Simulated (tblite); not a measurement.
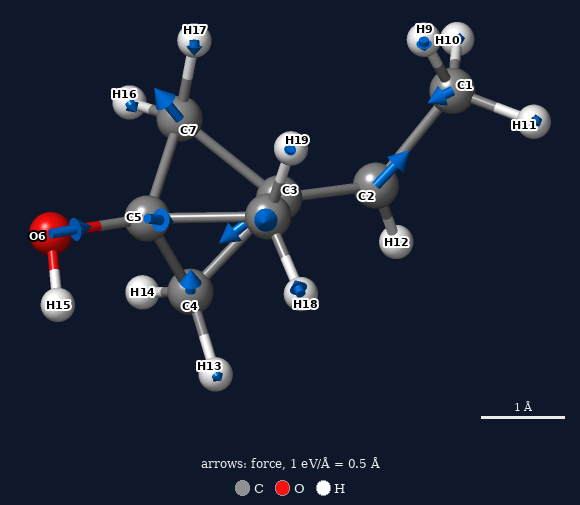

Starting geometry of C7H11O (multiplicity 2) with the computed forces as blue arrows. The picture is a ball-and-stick view, seen from a free direction.

All numbers below come from GFN2-xTB geometry optimisation, gas phase in tblite. 

What follows when this structure is relaxed?

Answer. It isn't relaxed: the largest force vector, on a C atom, is 1.83 eV/Å. The final displacements follow the starting forces only in part (cosine between the two patterns 0.59). The largest move after the best rigid fit is that of the O atom, 0.064 Å. Largest moves by element: O 0.064 Å, H 0.061 Å, C 0.035 Å. Some distances before and after: C–C 1.575 → 1.543 Å, C–O 1.406 → 1.381 Å, C–C 1.505 → 1.480 Å, C–C 1.551 → 1.530 Å. Bond angles that change, for instance: O–C–C 128.2° → 124.2°, C–O–H 105.8° → 109.1°, H–C–H 109.5° → 106.4°. After 22 geometry steps the energy has fallen by 13.0 kJ/mol. Cost: 0.11 s on 1 thread of Arm Neoverse V2, on a shared host.
